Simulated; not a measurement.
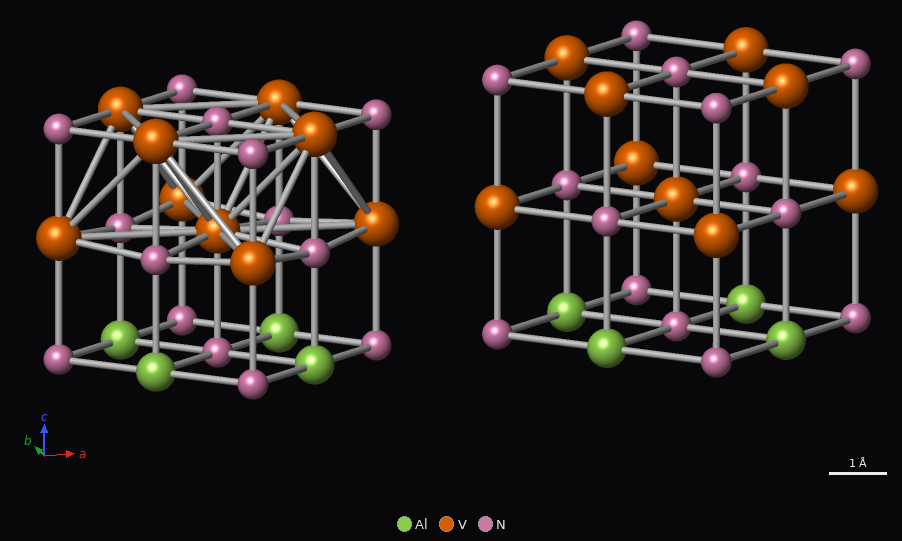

Two geometries of a crystal of AlV3N4 (a generated structure, set up in P4/mmm) (coarse preliminary run), drawn at one scale. One is the start of a relaxation, the other its converged end. A ball-and-stick model of the atoms within 4.2 Å of the atom that moves most (axes of the cell of the calculation), seen slightly off an axis.

Method: DFT PBE, scalar-relativistic, plane waves, PAW. (plane-wave cutoff 420 eV; k-point mesh 6 × 6 × 2; occupations gaussian; smearing width 0.1 eV; collinear spin; cell and atoms relaxed; force threshold 0.04 eV/Å; at most 70 steps)

Question: Which one is relaxed?

Answer: The left one is the relaxed one. The largest moves relative to the cell, 0.11 Å, are those of V atoms. By element the largest moves are V 0.11 Å, N 0.06 Å. Al stays in place. Cell: a = b 3.264 → 2.893 Å (−11.4 %), c 9.232 → 8.372 Å (−9.3 %). Volume −28.8 %. Among the contacts that change: V–V 3.264 → 2.848 Å, V–V 3.264 → 2.893 Å, N–V 2.308 → 1.982 Å, Al–N 2.308 → 2.034 Å. Among the angles between lasting bonds that change: N–V–N 180.0° → 170.5°, V–N–V 180.0° → 170.5°, N–V–N 90.0° → 85.3°. The space group stays P4/mmm (No. 123). After 5 accepted moves (7 points after the start) the energy has fallen by 702 meV per atom. Largest force component: 0.48 eV/Å at the start, 0.024 eV/Å at the end. Pressure: −41.58 GPa at the start and −0.12 GPa at the end. The SCF was repeated twice at an unchanged geometry on a basis and grid sized afresh for the cell, which shifted the energy by 3.1 meV per atom at most. The program noted that the starting moments weren't kept. The run may lie on a higher electronic state than the lowest, so the end point isn't shown to be the ground-state structure.

Cost: the PBE cell relaxation behind this (8 atoms in its input) took 3.1 min on one thread of Intel Xeon Platinum 8259CL (Skylake/Cascade Lake), with a peak memory of 0.74 GiB. The command was `dft run input.yaml --threads 1 --pin off --max-ram 2560MiB --backend cpu --events-out ev --progress --plain --runs-dir out`. The host was shared, and the program was a development build.
